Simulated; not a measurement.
**FH₂NSeSi with the probe Br-: a probe moved round a molecule**

A grid of calculations on FH₂NSeSi (SMILES N=[Si](F)[SeH]) with the probe Br-, to see where the energy is lowest and how it rises around there.

Computed with an electronic-structure code. Level: RKS B3LYP-D4/def2-SVPD.

**1. The system as given**

6 atoms, charge 0, spin multiplicity 1.

Atoms are counted from 1 here; the program's logs count them from 0.

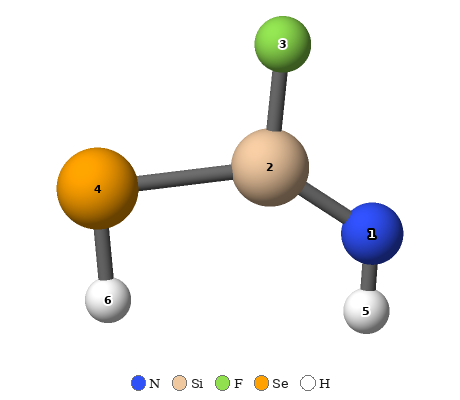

The starting geometry (nitrogen blue, silicon light orange, fluorine green, selenium orange, hydrogen white); atoms are numbered from 1 in the order of the file.

Coordinates:

```xyz
6
charge 0, multiplicity 1
N     1.5315    0.2818   -0.5339
Si    0.3132   -0.4401    0.2354
F     0.6352   -1.7934    1.1008
Se   -1.9141   -0.2007    0.5627
H     1.3580    1.1295   -1.0829
H    -1.9239    1.0228   -0.2823
```

This geometry comes from a loose relaxation at PBE in a small basis, which is not shown.

**2. Relaxing the molecule**

input.yaml

```yaml
crystal:
  periodic: [false, false, false]
  atoms:
    - { symbol: "N", position_ang: [1.531542, 0.281794, -0.533865] }
    - { symbol: Si, position_ang: [0.313233, -0.440117, 0.235402] }
    - { symbol: F, position_ang: [0.635184, -1.79336, 1.100835] }
    - { symbol: Se, position_ang: [-1.91407, -0.200681, 0.56275] }
    - { symbol: H, position_ang: [1.357954, 1.129546, -1.082854] }
    - { symbol: H, position_ang: [-1.923852, 1.022818, -0.282267] }
basis:
  gaussian: { orbitals: def2-SVPD }
hamiltonian:
  xc: { name: B3LYP }
  dispersion: d4
output:
  forces: true
relax:
  f_tol: 0.003
  max_steps: 120
```

Launch:

```console
$ dft run input.yaml --threads 1 --pin off --max-ram 2560MiB --backend cpu --events-out ev --progress --plain --runs-dir out
```

Log:

```text
Warning: RAYON_NUM_THREADS=1 ignored (pool sized by the plan → 1); use --threads N
The last accepted step is kept in <dir> (removed where the run ends without a failure and the disk answers)
Engine: dft, aarch64-unknown-linux-gnu
Functional definition: B3LYP
  parameter a0 = 0.2
  parameter ax = 0.72
  parameter ac = 0.81
  exchange = (1 - a0 - ax)*slater_x + ax*b88_x + a0*exact_x
  correlation = (1 - ac)*vwn_rpa_c + ac*lyp_c
1255 factors; integrals over basis functions are off by at most 2.3e-4 eV
mean field evaluation 1: about -77445.5050 eV, gradient 7.2e1 eV
mean field evaluation 2: about -77372.9347 eV, gradient 1.5e2 eV
mean field evaluation 4: about -77455.6430 eV, gradient 2.0e1 eV
mean field evaluation 8: about -77456.2958 eV, gradient 2.2e-1 eV
mean field evaluation 16: about -77456.2975 eV, gradient 1.4e-5 eV
mean field -77456.29748336 eV, -2846.4664307495 hartree, gradient 1.4e-5 eV, S^2 0.000000; 0 other end points of the search recorded, 0 dependent functions left out
the calculation of the forces begins
reference -77456.29776150 eV, -2846.4664409709 hartree; 33, 33 occupied and 91, 91 virtual orbitals, 1255 factors
relax step   1: F+E_penalty+E_count = -77456.54361944 eV  Δ(F+E_penalty+E_count) = +0.000e0 eV  max|allowed force component| = 6.097e-1 eV/Å  Δτ_max = 0.0000 Å  (29 SCF iters, accepted)
these checks for a lower state are left out or cut short: starts, cluster_reference, orbital_swaps, neighbouring_geometries, increment
1255 factors; integrals over basis functions are off by at most 2.3e-4 eV
mean field -77456.30544388 eV, -2846.4667232930 hartree, gradient 5.5e-5 eV, S^2 0.000000; 0 other end points of the search recorded, 0 dependent functions left out
the calculation of the forces begins
reference -77456.30572172 eV, -2846.4667335037 hartree; 33, 33 occupied and 91, 91 virtual orbitals, 1255 factors
relax step   2: F+E_penalty+E_count = -77456.55218345 eV  Δ(F+E_penalty+E_count) = -8.564e-3 eV  max|allowed force component| = 3.859e-1 eV/Å  Δτ_max = 0.0216 Å  (30 SCF iters, accepted)
these checks for a lower state are left out or cut short: starts, cluster_reference, orbital_swaps, neighbouring_geometries, increment
1255 factors; integrals over basis functions are off by at most 2.3e-4 eV
mean field -77456.30891136 eV, -2846.4668507207 hartree, gradient 5.5e-5 eV, S^2 0.000000; 0 other end points of the search recorded, 0 dependent functions left out
the calculation of the forces begins
reference -77456.30918885 eV, -2846.4668609182 hartree; 33, 33 occupied and 91, 91 virtual orbitals, 1255 factors
relax step   3: F+E_penalty+E_count = -77456.55633285 eV  Δ(F+E_penalty+E_count) = -4.149e-3 eV  max|allowed force component| = 1.312e-1 eV/Å  Δτ_max = 0.0155 Å  (29 SCF iters, accepted)
these checks for a lower state are left out or cut short: starts, cluster_reference, orbital_swaps, neighbouring_geometries, increment
1255 factors; integrals over basis functions are off by at most 2.3e-4 eV
mean field evaluation 32: about -77456.3086 eV, gradient 5.1e-5 eV
mean field -77456.30862779 eV, -2846.4668402996 hartree, gradient 5.1e-5 eV, S^2 0.000000; 0 other end points of the search recorded, 0 dependent functions left out
the calculation of the forces begins
reference -77456.30890487 eV, -2846.4668504823 hartree; 33, 33 occupied and 91, 91 virtual orbitals, 1255 factors
relax step   4: F+E_penalty+E_count = -77456.55620777 eV  Δ(F+E_penalty+E_count) = +1.251e-4 eV  max|allowed force component| = 3.289e-1 eV/Å  Δτ_max = 0.0210 Å  (29 SCF iters, rejected (line search))
these checks for a lower state are left out or cut short: starts, cluster_reference, orbital_swaps, neighbouring_geometries, increment
1255 factors; integrals over basis functions are off by at most 2.3e-4 eV
mean field -77456.31063220 eV, -2846.4669139602 hartree, gradient 5.4e-5 eV, S^2 0.000000; 0 other end points of the search recorded, 0 dependent functions left out
the calculation of the forces begins
reference -77456.31090952 eV, -2846.4669241518 hartree; 33, 33 occupied and 91, 91 virtual orbitals, 1255 factors
relax step   5: F+E_penalty+E_count = -77456.55815879 eV  Δ(F+E_penalty+E_count) = -1.826e-3 eV  max|allowed force component| = 4.284e-2 eV/Å  Δτ_max = 0.0102 Å  (29 SCF iters, accepted)
these checks for a lower state are left out or cut short: starts, cluster_reference, orbital_swaps, neighbouring_geometries, increment
1255 factors; integrals over basis functions are off by at most 2.3e-4 eV
mean field -77456.31146191 eV, -2846.4669444518 hartree, gradient 5.2e-5 eV, S^2 0.000000; 0 other end points of the search recorded, 0 dependent functions left out
the calculation of the forces begins
reference -77456.31173917 eV, -2846.4669546407 hartree; 33, 33 occupied and 91, 91 virtual orbitals, 1255 factors
relax step   6: F+E_penalty+E_count = -77456.55899472 eV  Δ(F+E_penalty+E_count) = -8.359e-4 eV  max|allowed force component| = 1.041e-2 eV/Å  Δτ_max = 0.0232 Å  (27 SCF iters, accepted)
these checks for a lower state are left out or cut short: starts, cluster_reference, orbital_swaps, neighbouring_geometries, increment
1255 factors; integrals over basis functions are off by at most 2.3e-4 eV
mean field -77456.31154935 eV, -2846.4669476651 hartree, gradient 8.1e-6 eV, S^2 0.000000; 0 other end points of the search recorded, 0 dependent functions left out
the calculation of the forces begins
reference -77456.31182664 eV, -2846.4669578552 hartree; 33, 33 occupied and 91, 91 virtual orbitals, 1255 factors
relax step   7: F+E_penalty+E_count = -77456.55902452 eV  Δ(F+E_penalty+E_count) = -2.980e-5 eV  max|allowed force component| = 6.815e-3 eV/Å  Δτ_max = 0.0063 Å  (25 SCF iters, accepted)
these checks for a lower state are left out or cut short: starts, cluster_reference, orbital_swaps, neighbouring_geometries, increment
1255 factors; integrals over basis functions are off by at most 2.3e-4 eV
mean field -77456.31156908 eV, -2846.4669483901 hartree, gradient 2.6e-5 eV, S^2 0.000000; 0 other end points of the search recorded, 0 dependent functions left out
the calculation of the forces begins
reference -77456.31184638 eV, -2846.4669585806 hartree; 33, 33 occupied and 91, 91 virtual orbitals, 1255 factors
relax step   8: F+E_penalty+E_count = -77456.55902736 eV  Δ(F+E_penalty+E_count) = -2.839e-6 eV  max|allowed force component| = 4.397e-3 eV/Å  Δτ_max = 0.0012 Å  (21 SCF iters, accepted)
these checks for a lower state are left out or cut short: starts, cluster_reference, orbital_swaps, neighbouring_geometries, increment
1255 factors; integrals over basis functions are off by at most 2.3e-4 eV
mean field -77456.31155910 eV, -2846.4669480231 hartree, gradient 1.8e-5 eV, S^2 0.000000; 0 other end points of the search recorded, 0 dependent functions left out
the calculation of the forces begins
reference -77456.31183639 eV, -2846.4669582136 hartree; 33, 33 occupied and 91, 91 virtual orbitals, 1255 factors
relax step   9: F+E_penalty+E_count = -77456.55902583 eV  Δ(F+E_penalty+E_count) = +1.526e-6 eV  max|allowed force component| = 3.172e-3 eV/Å  Δτ_max = 0.0007 Å  (22 SCF iters, rejected (line search))
these checks for a lower state are left out or cut short: starts, cluster_reference, orbital_swaps, neighbouring_geometries, increment
1255 factors; integrals over basis functions are off by at most 2.3e-4 eV
mean field -77456.31156625 eV, -2846.4669482860 hartree, gradient 1.2e-5 eV, S^2 0.000000; 0 other end points of the search recorded, 0 dependent functions left out
the calculation of the forces begins
reference -77456.31184355 eV, -2846.4669584765 hartree; 33, 33 occupied and 91, 91 virtual orbitals, 1255 factors
relax step  10: F+E_penalty+E_count = -77456.55902812 eV  Δ(F+E_penalty+E_count) = -7.592e-7 eV  max|allowed force component| = 7.544e-4 eV/Å  Δτ_max = 0.0002 Å  (20 SCF iters, accepted)
1255 factors; integrals over basis functions are off by at most 2.3e-4 eV
mean field evaluation 64: about -77375.2112 eV, gradient 1.5e2 eV
mean field -77456.31156625 eV, -2846.4669482860 hartree, gradient 1.2e-5 eV, S^2 0.000000; 1 other end points of the search recorded, 0 dependent functions left out
the calculation of the forces begins
reference -77456.31184355 eV, -2846.4669584765 hartree; 33, 33 occupied and 91, 91 virtual orbitals, 1255 factors
Total energy: -77456.55930542 eV, -2846.4760525325 hartree
Atom 0 at     1.501272     0.285737    -0.530175 Å, force    -0.000422    -0.000061     0.000140 eV/Å
Atom 1 at     0.314813    -0.444963     0.238366 Å, force     0.000754     0.000384    -0.000446 eV/Å
Atom 2 at     0.635245    -1.785573     1.095569 Å, force    -0.000077     0.000055    -0.000020 eV/Å
Atom 3 at    -1.905063    -0.199000     0.559506 Å, force    -0.000413     0.000578    -0.000298 eV/Å
Atom 4 at     1.384634     1.125917    -1.086038 Å, force     0.000007    -0.000267     0.000186 eV/Å
Atom 5 at    -1.930910     1.017882    -0.277227 Å, force     0.000151    -0.000689     0.000438 eV/Å
Dipole moment:    -0.615021     0.299385    -0.071118 e Å
```

It took 76 s on 1 thread of Arm Neoverse V2, shared host; peak memory 0.3 GiB.

Relaxation path:

| step | energy from step 1 (eV) | largest force component (eV/Å) |
| --- | --- | --- |
| 1 | 0.0000 | 0.6097 |
| 2 | -0.0086 | 0.3859 |
| 3 | -0.0127 | 0.1312 |
| 4 | -0.0126 | 0.3289 |
| 5 | -0.0145 | 0.0428 |
| 6 | -0.0154 | 0.0104 |
| 7 | -0.0154 | 0.0068 |
| 8 | -0.0154 | 0.0044 |
| 9 | -0.0154 | 0.0032 |
| 10 | -0.0154 | 0.0008 |

Close pairs (by a distance rule), those that changed most:

| bond | before (Å) | after (Å) | change (Å) |
| --- | --- | --- | --- |
| N1–Si2 | 1.612 | 1.591 | -0.020 |
| Si2–F3 | 1.638 | 1.623 | -0.015 |
| N1–H5 | 1.025 | 1.014 | -0.011 |
| Se4–H6 | 1.487 | 1.477 | -0.010 |
| Si2–Se4 | 2.264 | 2.256 | -0.007 |

**3. Reference: Br− by itself, as typed**

input.yaml

```yaml
crystal:
  periodic: [false, false, false]
  atoms:
    - { symbol: Br, position_ang: [0.0, 0.0, 0.0] }
total_charge: -1
basis:
  gaussian: { orbitals: def2-SVPD }
hamiltonian:
  xc: { name: B3LYP }
```

Launch:

```console
$ dft run input.yaml --threads 1 --pin off --max-ram 2560MiB --backend cpu --events-out ev --progress --plain --runs-dir out
```

Log:

```text
Warning: RAYON_NUM_THREADS=1 ignored (pool sized by the plan → 1); use --threads N
[... 7 set-up lines as earlier in the session ...]
276 factors; integrals over basis functions are off by at most 5.7e-5 eV
mean field evaluation 1: about -70038.8218 eV, gradient 3.4e1 eV
mean field evaluation 2: about -70038.4045 eV, gradient 4.0e1 eV
mean field evaluation 4: about -70041.1186 eV, gradient 5.6e-1 eV
mean field evaluation 8: about -70041.1214 eV, gradient 1.1e-4 eV
mean field -70041.12136389 eV, -2573.9637345458 hartree, gradient 3.7e-6 eV, S^2 0.000000; 0 other end points of the search recorded, 0 dependent functions left out
reference -70041.12149895 eV, -2573.9637395090 hartree; 18, 18 occupied and 23, 23 virtual orbitals, 276 factors
Total energy: -70041.12149895 eV, -2573.9637395090 hartree
```

Wall time 0.37 s (1 thread of Arm Neoverse V2, shared host); peak memory 0.07 GiB.

**4. Plan of the scan**

The probe is moved over a plane parallel to the molecule's main plane, 2.70 Å above it (x and y are the axes of that plane, centred on the molecule).

First coordinate, x of the probe's Br atom: 9 values from −2.92 Å. Second coordinate, y of the probe's Br atom: 9 values from −2.92 Å.

Nothing else is relaxed (molecule and probe rigid). Energies count from molecule and probe far apart, each relaxed in its own basis (no counterpoise correction). Points are written as (first, second).

The probe Br- moves over a plane: parallel to the molecule's main plane, 2.70 Å above it. The molecule is turned into the frame of its main axes, as the inputs below show.

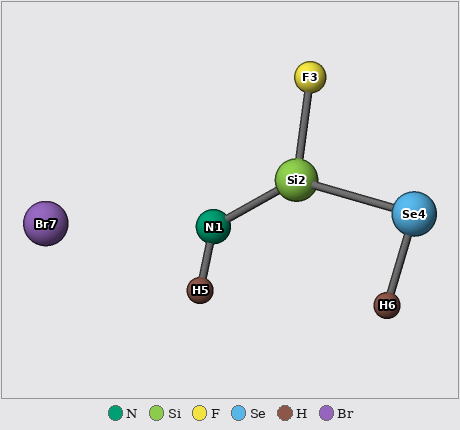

The geometry at (−2.92 Å, −1.46 Å).

Of the runs on the grid, 3 are shown in the steps below; the others differ only in the two coordinates.

[end of part 1 of 2]
